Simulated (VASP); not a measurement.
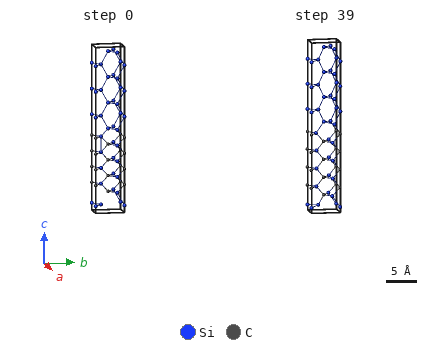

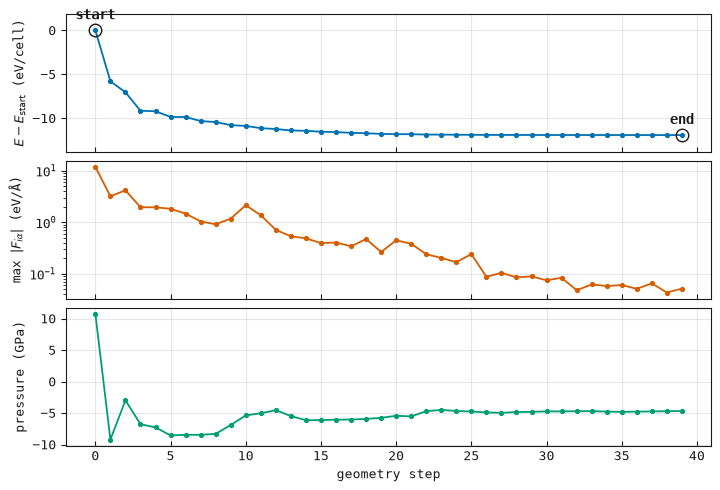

First and last geometry of a relaxation of an interface cell of composition Si₃C, with the history of the run. Style: ball-and-stick. Shown: the cell of the calculation (origin shifted), slightly off an axis.

The run lets cell and atoms move.

Computed with Kohn-Sham DFT of a periodic cell, PBE, VASP PAW PBE potentials, recommended in VASP.

The input:
```
SYSTEM = Si3C
PREC = Accurate
ENCUT = 600
EDIFF = 1E-7
ISMEAR = 0
SIGMA = 0.05
LREAL = .FALSE.
LASPH = .TRUE.
NELM = 60
ALGO = Normal
ISIF = 3
LWAVE = .FALSE.
LCHARG = .FALSE.
GGA = PE
IBRION = 2
NSW = 40
EDIFFG = -0.02
LATTICE_CONSTRAINTS = .FALSE. .FALSE. .TRUE.
KPAR = 8
```

Run as
```bash
cat potpaw_PBE.64/Si/POTCAR potpaw_PBE.64/C/POTCAR > POTCAR
mpirun -np 8 vasp_std > vasp.out
```

Did the run converge, and what did it change?

Answer. The relaxation stopped without meeting its thresholds, so the last structure isn't shown to be converged. The atom that moves furthest relative to the cell is a Si atom (0.75 Å along +c). Largest moves by element: Si 0.75 Å, C 0.69 Å. Cell: a unchanged at 3.464 Å, b unchanged at 4.899 Å, c 28.164 → 28.930 Å (+2.7 %). Volume +2.7 %. Some distances before and after: C–Si 2.504 → 1.922 Å, Si–Si 1.813 → 2.331 Å, Si–Si 2.673 → 3.139 Å, Si–Si 2.673 → 3.047 Å. New bonds form, among them: C–Si (2.50 → 1.92 Å). Bond angles that change, for instance: Si–Si–C 108.2° → 125.7°, Si–C–Si 95.0° → 108.6°, Si–Si–Si 108.2° → 119.8°. After 39 geometry steps the energy has fallen by 11.914 eV per cell of the calculation. The largest force component goes from 12 to 0.052 eV/Å. Pressure: 10.74 GPa at the start and −4.68 GPa at the end.

Cost: the PBE cell relaxation behind this (32 atoms in its input) lasted 1.8 h of wall time on 8 MPI ranks of Intel Xeon Platinum 8488C (Sapphire Rapids). The host was shared with other jobs.
